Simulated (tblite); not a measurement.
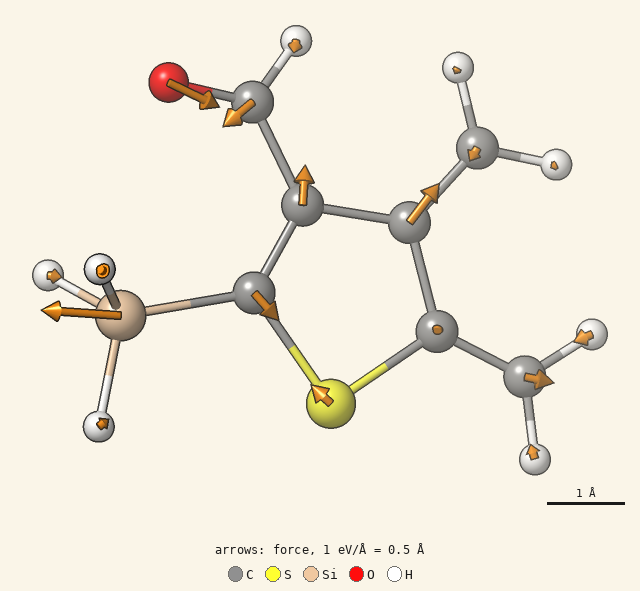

Starting geometry of C7H8OSSi with the computed forces as orange arrows. The picture is a ball-and-stick view, seen at a tilt.

All numbers below come from GFN2-xTB geometry optimisation, gas phase (tblite). 

**What follows when this structure is relaxed?**

It isn't relaxed: the largest force vector, on the Si atom, is 2.22 eV/Å. The final displacements have little in common with the starting forces (cosine between the two patterns 0.22). The largest move after the best rigid fit is that of the O atom, 0.50 Å. By element the largest moves are O 0.50 Å, H 0.39 Å, Si 0.24 Å, C 0.23 Å, S 0.06 Å. Some distances before and after: O–Si 3.124 → 2.434 Å, C–C 1.494 → 1.425 Å, C–Si 1.831 → 1.896 Å, C–S 1.765 → 1.710 Å. Bond angles that change, for instance: H–Si–H 110.4° → 121.9°, S–C–Si 115.2° → 125.9°, C–Si–H 111.4° → 101.4°. Over 56 geometry steps the energy falls by 0.392 eV.

The GFN2-xTB geometry optimisation behind this (18 atoms in its input) took 0.48 s (wall time) on one thread of Intel Xeon 6975P-C, with a peak memory of 0.18 GiB. The host was shared with other jobs, which can slow a run.
